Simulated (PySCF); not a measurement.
# BeH2 (beryllium dihydride): CCSD(T)/aug-cc-pVTZ

What is the energy change on altering one bond length of BeH2 (beryllium dihydride) at CCSD(T)/aug-cc-pVTZ? 

Program for the calculation: PySCF 2.14.0.

3 further runs of the same task are left out: 3 set aside as unsound or not needed. Runs told in other sessions of the task aren't counted.

### Step 1. The molecule

BeH2 has 3 atoms, charge 0, and is taken as a singlet. As SMILES, `[BeH2]`. The shape comes from GFN2-xTB, which is rough for such elements, and wasn't checked as a minimum.

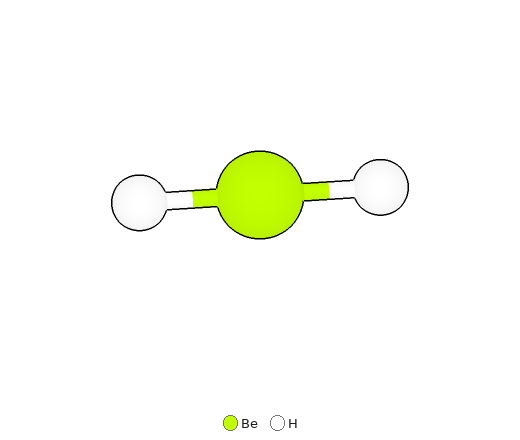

Viewed from a chosen angle; beryllium green, hydrogen white.

### Step 2. A single-point energy at CCSD(T)/aug-cc-pVTZ

The input, input.py:

```python
from pyscf import gto, scf, cc

mol = gto.Mole()
mol.atom = [
    ('Be', (0.000610, -0.000320, 0.000290)),
    ('H', (0.710620, 0.942160, 0.493580)),
    ('H', (-0.711220, -0.941840, -0.493870)),
]
mol.spin = 0
mol.charge = 0
mol.max_memory = 1860
mol.basis = 'aug-cc-pvtz'
mol.verbose = 3
mol.build()

mf = scf.RHF(mol)
mf.conv_tol = 1e-10
mf.kernel()
if not mf.converged:
    mf = mf.newton().run(mf.mo_coeff, mf.mo_occ)

mycc = cc.CCSD(mf)
mycc.kernel()
e_t = mycc.ccsd_t()
e_tot = mycc.e_tot + e_t
print('E = %.10f Eh' % e_tot)
```

Run with:

```
$ OMP_NUM_THREADS=1 python input.py
```

Standard output:

```text
converged SCF energy = -15.7701707769689
E(CCSD) = -15.86404995722841  E_corr = -0.09387918025949225
CCSD(T) correction = -0.000735572484708381
E = -15.8647855297 Eh
```

Wall time 10 s (1 thread of Arm Neoverse V1, shared host); peak memory 0.46 GiB.

### Step 3. The distorted shape

The input, calc.py:

```python
from pyscf import gto, cc

system = gto.Mole()
system.atom = [
    ('Be', (-0.851405, -1.131300, -0.591660)),
    ('H', (0.710620, 0.942160, 0.493580)),
    ('H', (-1.563235, -2.072820, -1.085820)),
]
system.max_memory = 1860
system.charge = 0
system.spin = 0
system.basis = 'aug-cc-pvtz'
system.verbose = 3
system.build()

calc0 = system.RHF()
calc0.conv_tol = 1e-10
calc0.kernel()
if not calc0.converged:
    calc0 = calc0.newton().run(calc0.mo_coeff, calc0.mo_occ)

mycc = cc.CCSD(calc0)
mycc.kernel()
e_t = mycc.ccsd_t()
etot = mycc.e_tot + e_t
print('E = %.10f Eh' % etot)
```

Run with:

```
$ OMP_NUM_THREADS=1 python calc.py
```

Standard output:

```text
converged SCF energy = -15.6225956293059
E(CCSD) = -15.73822157080776  E_corr = -0.1156259415018842
CCSD(T) correction = -0.00242420362645736
E = -15.7406457744 Eh
```

Wall time 12 s (1 thread of Arm Neoverse V1, shared host); peak memory 0.47 GiB.

### Step 4. Results

At CCSD(T)/aug-cc-pVTZ:

| quantity | value |
| --- | --- |
| first shape: total energy | -15.86479 Eh |
| first shape: dipole moment (Hartree–Fock density) | 0.00 D |
| first shape: HOMO energy (Hartree–Fock orbitals) | -12.40 eV |
| first shape: LUMO energy (Hartree–Fock orbitals) | 0.41 eV |
| first shape: HOMO–LUMO gap (Hartree–Fock orbitals) | 12.81 eV |
| first shape: correlation energy | -94.6 mEh |
| first shape: (T) correction | -0.74 mEh |
| first shape: T1 diagnostic | 0.005 |
| distorted shape: total energy | -15.74065 Eh |
| distorted shape: dipole moment (Hartree–Fock density) | 3.48 D |
| distorted shape: HOMO energy (Hartree–Fock orbitals) | -8.41 eV |
| distorted shape: LUMO energy (Hartree–Fock orbitals) | 0.15 eV |
| distorted shape: HOMO–LUMO gap (Hartree–Fock orbitals) | 8.56 eV |
| distorted shape: correlation energy | -118.1 mEh |
| distorted shape: (T) correction | -2.42 mEh |
| distorted shape: T1 diagnostic | 0.044 |
| energy change with the Be1–H2 bond stretched from 1.279 to 2.814 Å | 3.378 eV |

One bond (distorted shape) is far stretched, which a spin-restricted single reference describes badly; perturbation theory on it can break down and give far too much correlation. With the Be1–H2 bond stretched from 1.279 to 2.814 Å the energy rises by 3.38 eV (326 kJ/mol). The first shape isn't relaxed at this level, so the change isn't measured from a minimum. A restricted reference can't describe the breaking bond well at this length. The triples (first shape) make up 0.8 % of the correlation energy. The T1 diagnostic (distorted shape) of 0.044 is above the customary mark for such species, so a single reference may not serve. The triples (distorted shape) make up 2.1 % of the correlation energy.
